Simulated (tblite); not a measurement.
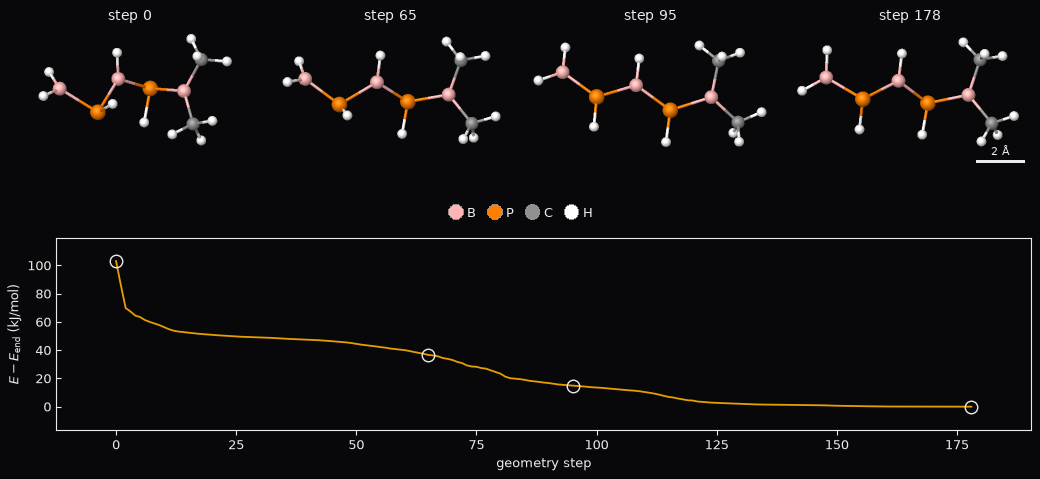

Frames of a relaxation of C₂H₁₁B₃P₂, marked on the history of the run. Style: ball-and-stick. Shown face on.

Level of theory: tblite, GFN2-xTB geometry optimisation, gas phase. 

Question: Describe the path.

Answer: The energy falls by 103.1 kJ/mol in 178 geometry steps. The largest move after the best rigid fit is that of an H atom, 2.29 Å. Largest moves by element: H 2.29 Å, P 1.11 Å, C 0.81 Å, B 0.74 Å. Among the contacts that change: B–P 1.933 → 1.801 Å, B–P 1.924 → 1.831 Å, H–P 1.464 → 1.384 Å, B–P 1.928 → 1.852 Å. Bond angles that change, for instance: B–P–B 95.1° → 119.6°, B–P–H 94.6° → 112.6°, B–P–B 94.6° → 111.3°. Among other motions, groups turn about B–P by about 25°. The run took 2.5 s on 1 thread of Arm Neoverse N1, with other jobs on the host. From step 0 to 65: H atoms move most (1.33 Å), energy −66.5 kJ/mol. From step 65 to 95: an H atom moves most (1.21 Å), energy −21.7 kJ/mol. From step 95 to 178: an H atom moves most (0.96 Å), energy −14.9 kJ/mol.

```csv
step,"E − E(0), kJ/mol"
0,0.00
1,-17.05
2,-33.27
3,-35.71
4,-38.64
5,-39.66
6,-41.74
7,-43.09
8,-44.24
9,-45.34
10,-46.80
19,-52.02
28,-53.83
37,-55.27
45,-56.80
54,-60.42
63,-65.05
72,-72.24
81,-81.84
90,-86.36
98,-89.07
107,-91.56
116,-96.68
125,-100.44
134,-101.59
143,-101.90
151,-102.53
160,-103.00
169,-103.09
178,-103.12
```
